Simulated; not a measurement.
Consider Te2Mo (2H monolayer).

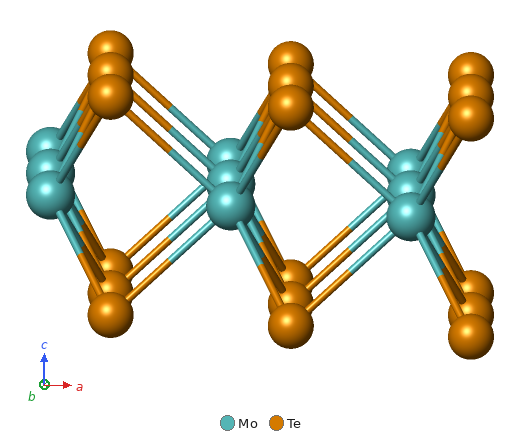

The structure (molybdenum teal, tellurium orange). 3×3×1 cells are drawn.

The cell holds 3 atoms: 1 Mo and 2 Te. Its edges and angles: a = 3.444 Å, b = 3.444 Å, c = 30.500 Å, α = 90.0°, β = 90.0°, γ = 120.0°. Vacuum lies along c.

```
Mo Te
1.0
     3.44436    0.00000    0.00000
    -1.72218    2.98290    0.00000
     0.00000    0.00000   30.50000
Mo Te
1 2
Direct
  0.33333 0.66667 0.50000
  0.66667 0.33333 0.55953
  0.66667 0.33333 0.44047
```

The structure was relaxed with PBEsol-D3(BJ). At the settings of the band run the largest force is still 0.09 eV/Å. The runs that relaxed it are not among those shown. Spin-orbit coupling is left out unless a run names it. PAW set soft_2, made with PBE.

Gaps computed with an electronic-structure code without a self-energy: PBEsol 1.21 eV, PBEsol+SOC 1.09 eV and HSE06 1.65 eV.

**Question.** What gap should G0W0 on PBEsol give (9×9×1 mesh, 416 empty bands, screening to 70 eV, default PAW files)?

About 1.64 eV: on its mesh the run moves the gap from 1.31 eV by +0.44 eV, and the mesh misses the edges by 0.10 eV. Among the scalar-relativistic levels given, HSE06 is nearest (+0.01 eV). Spin-orbit coupling is not in that value; its −0.12 eV at the PBEsol level would bring it to about 1.53 eV. Bands and cutoff are finite, so the gap is not at the basis limit. The miss can reach some tenths of an eV and take either sign; the mesh is an error of its own. The mesh in the plane is coarse for a sheet; gap and any exciton binding can still move on denser ones. The many-body steps are scalar-relativistic: spin-orbit coupling is not in them.

Wall times in the study that this comes from, which may hold more runs than are used here (Te2Mo, 3 atoms, cutoff 420 eV), all on 1 × NVIDIA H100 80GB HBM3 (shared by up to 6 runs) with 3 threads of AMD EPYC 7R13 (Zen 3), shared host:

| run | level | k-mesh | empty bands | screening cutoff | frequencies | wall time |
| --- | --- | --- | --- | --- | --- | --- |
| SCF and bands | PBEsol | 6×6×1 | – | – | – | 7.1 s |
| G0W0 | PBEsol | 9×9×1 | 416 | 70 eV | contour deformation | 1.8 min |
| SCF and bands | HSE06 | 6×6×1 | – | – | – | 28 s |
| SCF and bands | PBEsol, spin-orbit | 6×6×1 | – | – | – | 12 s |

[Paths, hosts, dates, memory and timing lines, banners, echoed tables and standing remarks are left out of the program output.]

[Logs are printed without paths, hosts, clocks, repeated set-up lines and the standing remarks that a program may print on its own settings, such as how far it seeks lower states.]

[Runs of the session that timed out or met a known fault of the program may be left out.]

[Cells called generated may have been cut or substituted from an entry of the Crystallography Open Database or the Materials Project.]

[Hosts, paths, dates, database ids (printed as entryN), source tags and the programs' standing remarks are cut or masked in the printed files.]
